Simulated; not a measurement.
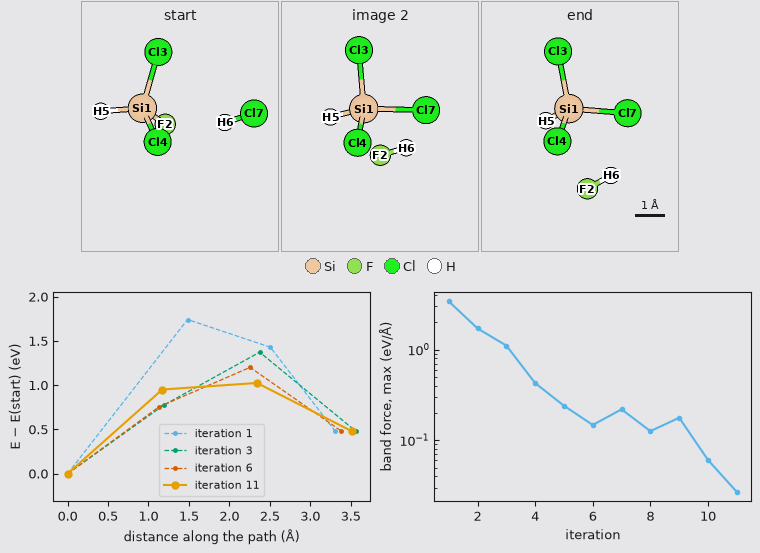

A nudged-elastic-band calculation for SiH2Cl3F. Images are numbered from 0 (start) to 3 (end). The plot follows the band through its iterations. Style: ball-and-stick. Shown at a tilt.

All numbers below come from RKS B3LYP-D4/def2-SVP. Settings: 2 movable images; no climbing image; force threshold 0.03 eV/Å; iteration limit 60; starting path through a guess of the saddle point.

**Did the band converge, and can the barrier be trusted?**

The run is converged, with reservations. The band converged in 11 iterations. The largest component of the band force went from 3.4 to 0.027 eV/Å. No image climbed, so unless symmetry puts the highest image on the saddle point, the true maximum along this path can be higher. So few images resolve the path coarsely. The first iteration put the highest image at 1.74 eV. The highest point, image 2, lies 1.03 eV above the start and 0.54 eV above the end; the end is at +0.48 eV relative to the start.

The run took 59 s on 2 threads of Arm Neoverse V1 (shared host), peak memory 0.21 GiB.
